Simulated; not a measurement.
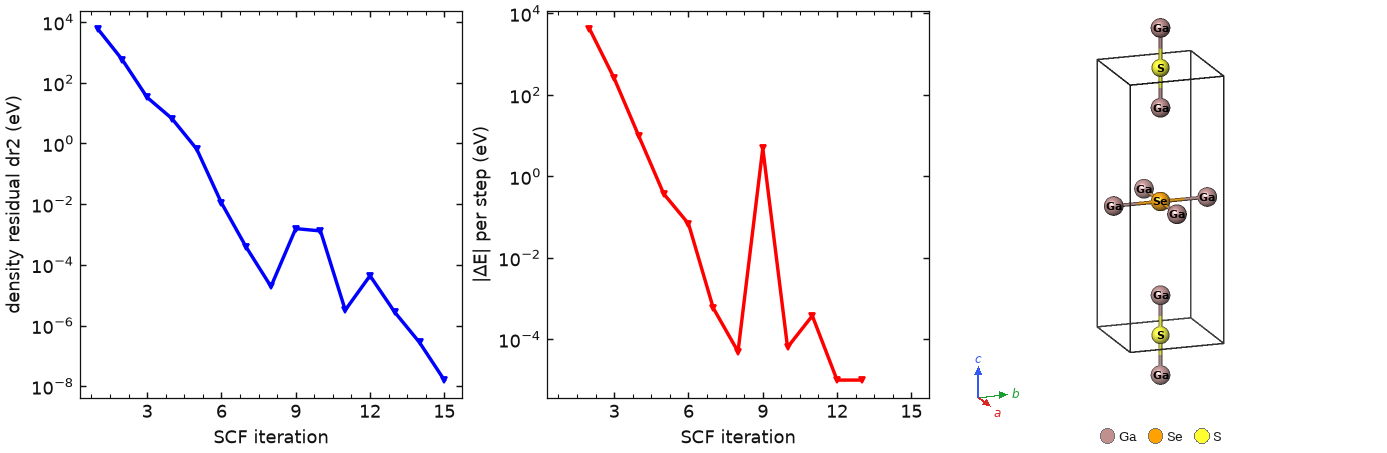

Beside the plot: the structure in its conventional cell.

The plot shows the SCF iterations of a calculation: density residual dr2, step-to-step change of the Harris–Foulkes energy. Energy differences below 3 × 10⁻⁶ eV aren't drawn. The starting density is a sum of atomic densities corrected by a trained network.

Ga4SeS (6 atoms in the cell), run with an electronic-structure code.

```
crystal:
  lattice:
    - [5.4261689584, 0.0, 0.0]
    - [0.0, 5.4261689584, 0.0]
    - [0.0, 0.0, 15.1924634712]
  atoms:
    - { symbol: Ga, position: [0.5, 0.5, 0.8506766769] }
    - { symbol: Ga, position: [0.5, 0.5, 0.1493233231] }
    - { symbol: Ga, position: [0.5, 0.0, 0.5] }
    - { symbol: Ga, position: [0.0, 0.5, 0.5] }
    - { symbol: Se, position: [0.5, 0.5, 0.5] }
    - { symbol: S, position: [0.5, 0.5, 0.0] }
basis:
  ecutwfc: 30
kpoints:
  mp_grid: { grid: [8, 8, 4] }
hamiltonian:
  xc: pbe
scf:
  occupations: { method: gaussian, width: 0.1 }
  max_iter: 50
output:
  forces: true
  eigenvalues: true
  stress: true
```

Run as:
```bash
dft run input.yaml --threads 1 --pin off --max-ram 2560MiB --backend cpu --events-out ev --progress --plain --runs-dir out
```

**Did the calculation converge?**

The run converged; it took 15 iterations. The residual falls unevenly and jumps up by a factor of two or more twice on the way down, most sharply at step 9 (by a factor of about 80).

**Is anything amiss with this input?**

The input holds a fault (a cutoff far too low). The SCF closed all the same, which doesn't make the results meaningful for the real system.

Cost: the run behind this (6 atoms in its input) took 1.6 s on one thread of AMD EPYC 9R45 (Zen 5), with a peak memory of 0.37 GiB. The host was shared, so the time is rough. The program was a development build.
